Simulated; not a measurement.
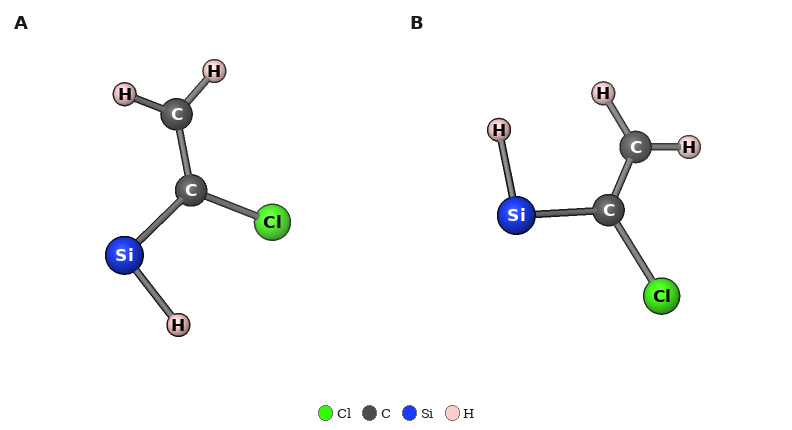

2 stationary structures of one formula. Geometries: PBE0-D4/def2-TZVP. Electronic energies: B3LYP-D4/def2-TZVPP, without zero-point energy. No frequency run is at hand to confirm each as a minimum.

### Which structure is the most stable?

A is lowest (C1); B lies 0.8 kJ/mol above it (Cs).

Timing: of two timed runs behind this (B3LYP-D4/def2-TZVPP), the shorter needed 4.7 s of wall time and the longer 4.8 s, on 2 threads of Arm Neoverse N1. Shared hosts; development build.
